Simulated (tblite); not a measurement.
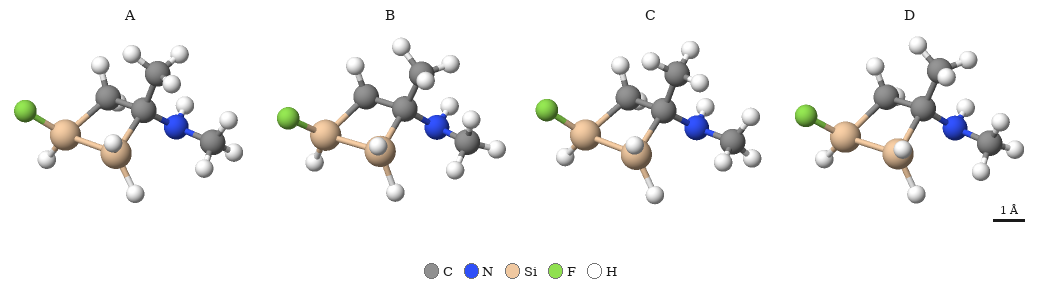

4 geometries from one relaxation of C4H12FNSi2, in shuffled order. Style: ball-and-stick. Shown face on.

Theory: tblite, GFN2-xTB geometry optimisation, gas phase. 

> Order the frames from highest to lowest energy.

B, D, A, C. They are steps 0, 18, 39, 103, at +32.8 kcal/mol, +4.59 kcal/mol, +1.41 kcal/mol relative to the last. The largest move after the best rigid fit is that of an H atom, 1.02 Å. By element the largest moves are H 1.02 Å, F 0.53 Å, Si 0.24 Å, C 0.23 Å, N 0.14 Å. Among the contacts that change: C–Si 1.858 → 1.961 Å, Si–Si 2.209 → 2.309 Å, C–C 1.495 → 1.561 Å, C–H 1.133 → 1.090 Å. Bond angles that change, for instance: F–Si–H 117.8° → 100.2°, Si–Si–H 117.6° → 131.9°, C–N–C 104.3° → 116.3°. Among other motions, torsion angles change about C–C by about 45°, C–N by about 25°. Over 103 geometry steps the energy falls by 32.8 kcal/mol.

Timing: the GFN2-xTB geometry optimisation behind this (20 atoms in its input) took 0.89 s of wall time on one thread of Arm Neoverse V1, with a peak memory of 0.24 GiB. The host was shared with other jobs.
